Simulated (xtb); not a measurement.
**C2H9OSi2: single-point calculation**

The run: single-point calculation of C2H9OSi2, multiplicity 2. Method and program: GFN1-xTB (xtb 6.7.1).

The geometry comes from this level: GFN2-xTB.

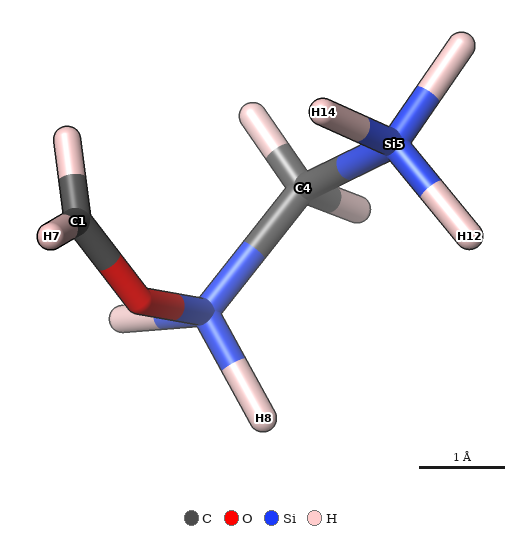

**Figure 1.** The structure as given in the input (stick view, seen at a tilt; atoms are numbered from 1 in the order of the input). Bond lengths as drawn: C–H 1.07 to 1.09 Å, C–O 1.33 Å, C–Si 1.90 Å, H–Si 1.46 to 1.47 Å and O–Si 1.63 Å.

**Summary**

| quantity | value |
| --- | --- |
| outcome | converged |
| electrons treated | 31 |
| total energy | −17.487390 hartree |
| dispersion energy | −0.005413 hartree |
| basis functions | 50 |
| dipole moment | 1.74 D |
| hardware | 1 thread of Intel Xeon @ 2.50GHz (Skylake/Cascade Lake), 189 GiB of memory available, shared host |
| peak memory | 0.074 GiB |

**Notes**

The record of the run, not the program, notes: no spin polarisation: high-spin states lie too high.

**Input (input.xyz)**
```
14

C     -0.962650     0.735500     2.055550
O      0.195330     0.141320     1.771420
Si     0.647860    -1.080540     0.788810
C      0.023880    -0.843150    -0.993270
Si     0.254820     0.903390    -1.707290
H     -1.861400     0.462880     1.537590
H     -0.917110     1.587140     2.705500
H      2.090060    -0.953960     0.936960
H      0.119000    -2.355420     1.296150
H      0.528910    -1.560970    -1.638960
H     -1.036510    -1.098360    -1.039430
H      1.679550     1.234060    -1.771380
H     -0.311040     0.942170    -3.061270
H     -0.450690     1.885940    -0.880370
```

**File detailed.inp**
```
$scc
   broydamp=1.0
$end
```

Command:
```bash
xtb input.xyz -u 1 --gfn 1 --input detailed.inp > input.out
```

**Output**
```
* xtb version 6.7.1
   ID    Z sym.   atoms
    1    6 C      1, 4
    2    8 O      2
    3   14 Si     3, 5
    4    1 H      6-14

           -------------------------------------------------
          |                Calculation Setup                |
           -------------------------------------------------

          program call               : xtb input.xyz -u 1 --gfn 1 --input detailed.inp
          coordinate file            : input.xyz
          omp threads                :                     1

           -------------------------------------------------
          |                 G F N 1 - x T B                 |
           -------------------------------------------------

      * Hamiltonian:
        H0-scaling (s, p, d)           1.850000    2.250000    2.000000
        zeta-weighting                 0.000000
      * Dispersion:
        s8                             2.400000
        a1                             0.630000
        a2                             5.000000
        s9                             0.000000
      * Repulsion:
        kExp                           1.500000
        rExp                           1.000000
      * Coulomb:
        alpha                          2.000000
        third order                    atomic
        anisotropic                    false
      * Halogen bond correction:
        rad-scale                      1.300000
        damping                        0.440000

          ...................................................
          :                      SETUP                      :
          :.................................................:
          :  # basis functions                  50          :
          :  # atomic orbitals                  48          :
          :  # shells                           30          :
          :  # electrons                        31          :
          :  # halogen bonds                     0          :
          :  max. iterations                   250          :
          :  Hamiltonian                  GFN1-xTB          :
          :  restarted?                      false          :
          :  GBSA solvation                  false          :
          :  PC potential                    false          :
          :  electronic temp.          300.0000000     K    :
          :  accuracy                    1.0000000          :
          :  -> integral cutoff          0.2500000E+02      :
          :  -> integral neglect         0.1000000E-07      :
          :  -> SCF convergence          0.1000000E-05 Eh   :
          :  -> wf. convergence          0.2000000E-04 e    :
          :  Broyden damping             1.0000000          :
          :  net charge                          0          :
          :  unpaired electrons                  1          :
          ...................................................

 iter      E             dE          RMSdq      gap      omega  full diag
   1    -17.6208897 -0.176209E+02  0.714E+00    2.22       0.0  T
   2    -17.6167460  0.414371E-02  0.192E+00    4.60       1.0  T
   3    -17.6291016 -0.123556E-01  0.157E+00    2.74       1.0  T
   4    -17.6497630 -0.206615E-01  0.253E-01    3.39       1.0  T
   5    -17.6504112 -0.648225E-03  0.112E-01    3.52       1.0  T
   6    -17.6505076 -0.963273E-04  0.488E-02    3.52       1.0  T
   7    -17.6505180 -0.104681E-04  0.265E-02    3.54       1.0  T
   8    -17.6505351 -0.170633E-04  0.339E-03    3.54       7.9  T
   9    -17.6505352 -0.815223E-07  0.121E-03    3.54      22.1  T
  10    -17.6505352 -0.132594E-07  0.302E-04    3.54      88.6  T
  11    -17.6505352 -0.897813E-09  0.641E-05    3.54     416.8  T
  12    -17.6505352 -0.926974E-10  0.294E-05    3.54     909.4  T

   *** convergence criteria satisfied after 12 iterations ***

         #    Occupation            Energy/Eh            Energy/eV
      -------------------------------------------------------------
         1        2.0000           -0.7970147             -21.6879
       ...           ...                  ...                  ...
        10        2.0000           -0.4845005             -13.1839
        11        2.0000           -0.4709616             -12.8155
        12        2.0000           -0.4620476             -12.5730
        13        2.0000           -0.4599596             -12.5161
        14        2.0000           -0.4449215             -12.1069
        15        2.0000           -0.4274270             -11.6309
        16        1.0000           -0.3253712              -8.8538 (HOMO)
        17                         -0.1951876              -5.3113 (LUMO)
        18                         -0.1822836              -4.9602
        19                         -0.1724151              -4.6917
        20                         -0.1592378              -4.3331
        21                         -0.1491730              -4.0592
       ...                                ...                  ...
        48                          1.6220008              44.1369
      -------------------------------------------------------------
                  HL-Gap            0.1301836 Eh            3.5425 eV
             Fermi-level           -0.3183392 Eh           -8.6625 eV

 SCC (total)                   0 d,  0 h,  0 min,  0.044 sec
 SCC setup                      ...        0 min,  0.000 sec (  0.552%)
 Dispersion                     ...        0 min,  0.000 sec (  0.225%)
 classical contributions        ...        0 min,  0.000 sec (  0.100%)
 integral evaluation            ...        0 min,  0.010 sec ( 22.733%)
 iterations                     ...        0 min,  0.012 sec ( 27.900%)
 molecular gradient             ...        0 min,  0.021 sec ( 47.175%)
 printout                       ...        0 min,  0.001 sec (  1.234%)

         :::::::::::::::::::::::::::::::::::::::::::::::::::::
         ::                     SUMMARY                     ::
         :::::::::::::::::::::::::::::::::::::::::::::::::::::
         :: total energy             -17.487389845243 Eh    ::
         :: gradient norm              0.044014054429 Eh/a0 ::
         :: HOMO-LUMO gap              3.542475344899 eV    ::
         ::.................................................::
         :: SCC energy               -17.650535187456 Eh    ::
         :: -> electrostatic           0.027409607340 Eh    ::
         :: repulsion energy           0.168558141188 Eh    ::
         :: dispersion energy         -0.005412798974 Eh    ::
         :: halogen bond corr.         0.000000000000 Eh    ::
         :: add. restraining           0.000000000000 Eh    ::
         :: total charge               0.000000000000 e     ::
         :::::::::::::::::::::::::::::::::::::::::::::::::::::

           -------------------------------------------------
          |                Property Printout                |
           -------------------------------------------------

    * Orbital Energies and Occupations

         #    Occupation            Energy/Eh            Energy/eV
      -------------------------------------------------------------
         1        2.0000           -0.7970147             -21.6879
       ...           ...                  ...                  ...
         4        2.0000           -0.6141657             -16.7123
         5        2.0000           -0.5911502             -16.0860
         6        2.0000           -0.5860719             -15.9478
         7        2.0000           -0.5774425             -15.7130
         8        2.0000           -0.5464844             -14.8706
         9        2.0000           -0.5128125             -13.9543
        10        2.0000           -0.4845005             -13.1839
        11        2.0000           -0.4709616             -12.8155
        12        2.0000           -0.4620476             -12.5730
        13        2.0000           -0.4599596             -12.5161
        14        2.0000           -0.4449215             -12.1069
        15        2.0000           -0.4274270             -11.6309
        16        1.0000           -0.3253712              -8.8538 (HOMO)
        17                         -0.1951876              -5.3113 (LUMO)
        18                         -0.1822836              -4.9602
        19                         -0.1724151              -4.6917
        20                         -0.1592378              -4.3331
        21                         -0.1491730              -4.0592
        22                         -0.1174250              -3.1953
        23                         -0.1056542              -2.8750
        24                         -0.0762816              -2.0757
        25                         -0.0674329              -1.8349
        26                         -0.0641970              -1.7469
        27                         -0.0574425              -1.5631
       ...                                ...                  ...
        48                          1.6220008              44.1369
      -------------------------------------------------------------
                  HL-Gap            0.1301836 Eh            3.5425 eV
             Fermi-level           -0.3183392 Eh           -8.6625 eV

  Mulliken/CM5 charges         n(s)   n(p)   n(d)
     1C     0.13741  0.06841   0.976  2.887  0.000
     2O    -0.34785 -0.40860   1.637  4.711  0.000
     3Si    0.37523  0.15490   1.175  1.669  0.781
     4C    -0.23483 -0.26682   1.031  3.203  0.000
     5Si    0.24348 -0.05469   1.297  1.922  0.538
     6H     0.01897  0.08100   0.981  0.000  0.000
     7H     0.02297  0.08460   0.977  0.000  0.000
     8H    -0.05850  0.03360   1.058  0.000  0.000
     9H    -0.06929  0.01749   1.069  0.000  0.000
    10H     0.06679  0.12836   0.933  0.000  0.000
    11H     0.06920  0.13095   0.931  0.000  0.000
    12H    -0.07151  0.01353   1.072  0.000  0.000
    13H    -0.07925  0.00454   1.079  0.000  0.000
    14H    -0.07284  0.01272   1.073  0.000  0.000

Wiberg/Mayer (AO) data.
largest (>0.10) Wiberg bond orders for each atom

 ---------------------------------------------------------------------------
     #   Z sym  total        # sym  WBO       # sym  WBO       # sym  WBO
 ---------------------------------------------------------------------------
     1   6 C    3.182 --     2 O    1.112     6 H    0.983     7 H    0.981
     2   8 O    2.452 --     3 Si   1.281     1 C    1.112
     3  14 Si   4.446 --     2 O    1.281     4 C    0.993     8 H    0.932
                             9 H    0.929     5 Si   0.125
     4   6 C    3.942 --     5 Si   1.060     3 Si   0.993    10 H    0.890
                            11 H    0.884
     5  14 Si   4.122 --     4 C    1.060    14 H    0.934    12 H    0.934
                            13 H    0.934     3 Si   0.125
     6   1 H    1.004 --     1 C    0.983
     7   1 H    1.013 --     1 C    0.981
     8   1 H    0.992 --     3 Si   0.932
     9   1 H    0.992 --     3 Si   0.929
    10   1 H    0.994 --     4 C    0.890
    11   1 H    0.995 --     4 C    0.884
    12   1 H    0.989 --     5 Si   0.934
    13   1 H    0.989 --     5 Si   0.934
    14   1 H    0.990 --     5 Si   0.934
 ---------------------------------------------------------------------------

Topologies differ in total number of bonds
Writing topology from bond orders to xtbtopo.mol

 dipole moment from electron density (au)
     X       Y       Z
  -0.5754  -0.3151  -0.1921  total (Debye):    1.737

           -------------------------------------------------
          | TOTAL ENERGY              -17.487389845243 Eh   |
          | GRADIENT NORM               0.044014054429 Eh/α |
          | HOMO-LUMO GAP               3.542475344899 eV   |
           -------------------------------------------------

------------------------------------------------------------------------
------------------------------------------------------------------------
 total:
 *  cpu-time:     0 d,  0 h,  0 min,  0.065 sec
 * ratio c/w:     0.997 speedup
 SCF:
 *  cpu-time:     0 d,  0 h,  0 min,  0.044 sec
 * ratio c/w:     0.998 speedup
```

**Standard error**
```
normal termination of xtb
```
